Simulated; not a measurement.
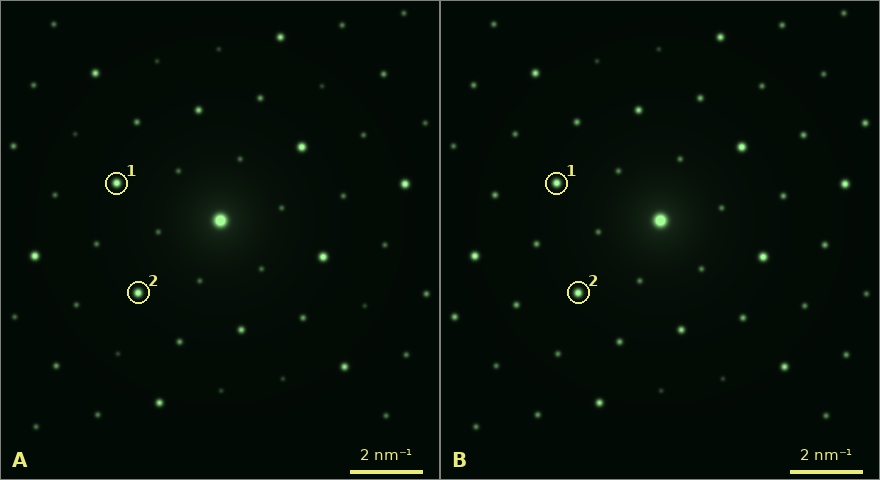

Kinematic electron diffraction patterns (200 kV, B = 0.5 Å², same scale) along [100] of the run's own cell, for the start and the end of one relaxation of Ag5SeS4Cl2 with DFT, PAW plane waves, lda. k mesh 3×4×4. The start is a generated model structure, and the relaxation ends in the nearest stationary point of its symmetry, not necessarily the ground state. Spot 1 is 0 -1 -2 and spot 2 is 0 1 -1 in both.

Start structure:

```yaml
crystal:
  lattice:
    - [-7.59640, 0.00000, 0.00000]
    - [0.00000, 0.00000, 6.41629]
    - [0.00000, 5.71242, 3.20814]
  atoms:
    - { symbol: Cl, position: [0.50000, 0.29000, 0.65360] }
    - { symbol: Cl, position: [0.50000, 0.94360, 0.34640] }
    - { symbol: Ag, position: [0.77920, 0.68167, 0.38202] }
    - { symbol: Ag, position: [0.22080, 0.06369, 0.61798] }
    - { symbol: Ag, position: [0.22080, 0.68167, 0.38202] }
    - { symbol: Ag, position: [0.77920, 0.06369, 0.61798] }
    - { symbol: S, position: [0.00000, 0.11184, 0.29612] }
    - { symbol: S, position: [0.00000, 0.40796, 0.70388] }
    - { symbol: Ag, position: [0.50000, 0.40207, 0.00000] }
    - { symbol: S, position: [0.77230, 0.64990, 0.00000] }
    - { symbol: S, position: [0.22770, 0.64990, 0.00000] }
    - { symbol: Se, position: [0.00000, 0.46020, 0.00000] }
```

Q: Which pattern belongs to the start structure, and which to the relaxed one?

A: B is the start: its cell gives d(1) = 3.275 Å, d(2) = 3.275 Å and an angle of 61.4°. The spot positions hardly differ, so the intensities decide: those computed from the start structure match B, and A is the relaxed structure.

Q: Name reflections whose intensity changes strongly on relaxation.

A: 0 1 -2 goes from 13 to 3 % of the strongest spot; 0 0 2 goes from 10 to 3.7 % of the strongest spot.

Q: Summarise the relaxation behind the change.

A: The cell was held fixed; with the mean shift removed, the atoms moved by up to 0.38 Å relative to the cell; the space group stayed Amm2 (No. 38); the free energy fell by 130 meV an atom.

Timing: the run behind this (12 atoms in its input) needed 3.2 min of wall time on 2 threads (processor not recorded). Command: `dft run input.yaml --threads 2 --pin off --max-ram 3584MiB --backend cpu --events-out ev --progress --plain --runs-dir out`. The program was a development build.
